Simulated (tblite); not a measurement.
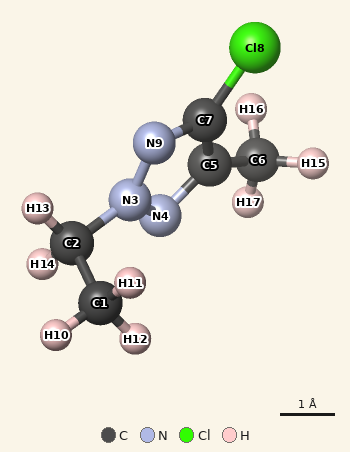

This is the input geometry for a relaxation of C₅H₈ClN₃. A ball-and-stick model, seen from a free direction.

Level of theory: tblite, GFN2-xTB geometry optimisation, gas phase.

```xyz
17

C    -2.6899   -0.2849    0.4419
C    -1.8643    0.4308   -0.6144
N    -0.4445    0.4419   -0.2495
N     0.3718   -0.5443   -0.6427
C     1.5377   -0.1534   -0.0955
C     2.7697   -0.9461   -0.2636
C     1.3425    1.0732    0.5679
Cl    2.4919    1.9952    1.4111
N     0.0713    1.4482    0.4773
H    -3.7572   -0.2819    0.1547
H    -2.6158    0.2096    1.4151
H    -2.3828   -1.3254    0.5687
H    -2.1909    1.4662   -0.7154
H    -1.9475   -0.0717   -1.5790
H     3.1619   -1.2365    0.7187
H     3.5406   -0.3582   -0.7626
H     2.5985   -1.8508   -0.8424
```

Q: Where does the relaxation end?

A: The energy falls by 17.6 kJ/mol in 36 geometry steps. The atom that moves furthest after the best rigid fit is H11 (0.060 Å). Largest moves by element: H 0.060 Å, N 0.054 Å, Cl 0.045 Å, C 0.023 Å. Among the contacts that change: C2–N3 1.466 → 1.435 Å, N3–N4 1.339 → 1.311 Å, N4–C5 1.346 → 1.327 Å, C1–H10 1.105 → 1.086 Å. Among the angles between lasting bonds that change: N3–N4–C5 101.2° → 105.8°, N4–N3–N9 118.4° → 114.9°, N3–N9–C7 101.1° → 104.2°. Cost: 0.25 s on 1 thread of Intel(R) Xeon(R) Platinum 8488C, on a shared host.

Step by step:

```tsv
step	E − E(0), kJ/mol
0	0.00
1	-15.50
2	-16.87
3	-17.08
4	-17.20
5	-17.30
6	-17.34
7	-17.38
8	-17.40
9	-17.41
10	-17.41
11	-17.42
13	-17.44
14	-17.45
15	-17.45
17	-17.47
18	-17.47
20	-17.49
21	-17.49
22	-17.50
24	-17.50
25	-17.51
26	-17.51
28	-17.52
29	-17.53
31	-17.54
32	-17.54
33	-17.55
35	-17.55
36	-17.55
```

Final geometry:

```xyz
17

C    -2.6714   -0.2855    0.4529
C    -1.8646    0.4340   -0.6241
N    -0.4707    0.4612   -0.2853
N     0.3598   -0.4935   -0.6292
C     1.5310   -0.1585   -0.1041
C     2.7717   -0.9533   -0.2534
C     1.3284    1.0575    0.5762
Cl    2.4625    1.9774    1.4406
N     0.0576    1.4162    0.4417
H    -3.7232   -0.2936    0.1815
H    -2.5577    0.2228    1.4071
H    -2.3272   -1.3115    0.5574
H    -2.1976    1.4689   -0.7231
H    -1.9572   -0.0837   -1.5808
H     3.1541   -1.2395    0.7250
H     3.5363   -0.3625   -0.7553
H     2.5612   -1.8445   -0.8367
```

The end point in the same view:

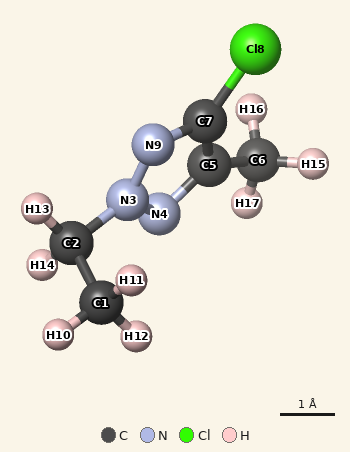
